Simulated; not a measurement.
# Al on the Zn site in ZnO: how the atoms around it move

Al on the Zn site in ZnO, a crystal with space group P6₃mc: charge state +1, in a supercell of 72 atoms whose total spin moment was set to 2 μB. The atoms were relaxed with PBE.

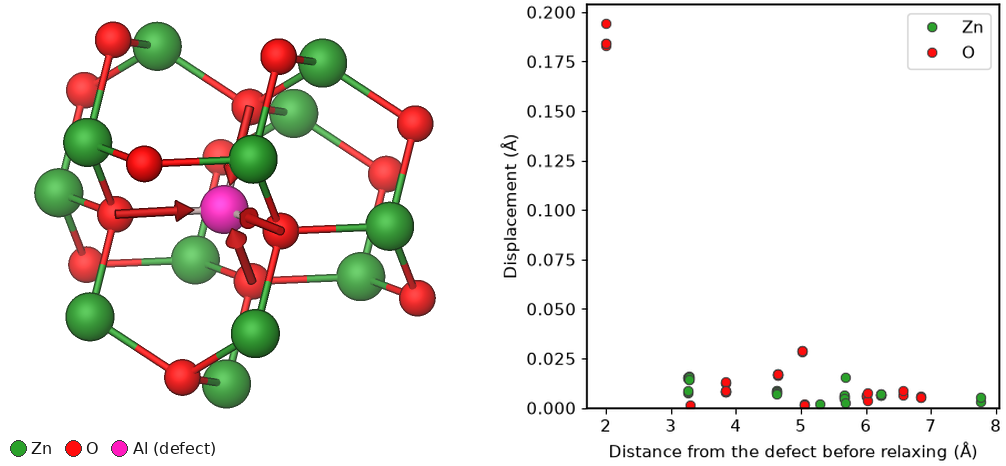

Left: the surroundings of the defect before relaxing, with arrows 8 times as long as the displacements. Right: how far each other atom moves.

The nearest neighbours of the Al atom are four O. Their distance from it shrinks from 2.00 to 1.81 Å on average. The largest displacement of another atom is 0.19 Å; beyond 4.9 Å, half the shortest distance between a defect and its periodic image, no atom moves by more than 0.03 Å.

Cost of the run (relaxation of atoms, PBE, spin-polarised, AlZn35O36, 72 atoms, charge +1, k-mesh 1×1×1, cutoff 420 eV): 2.5 min of wall time on 4 threads of Arm Neoverse V1, shared host.
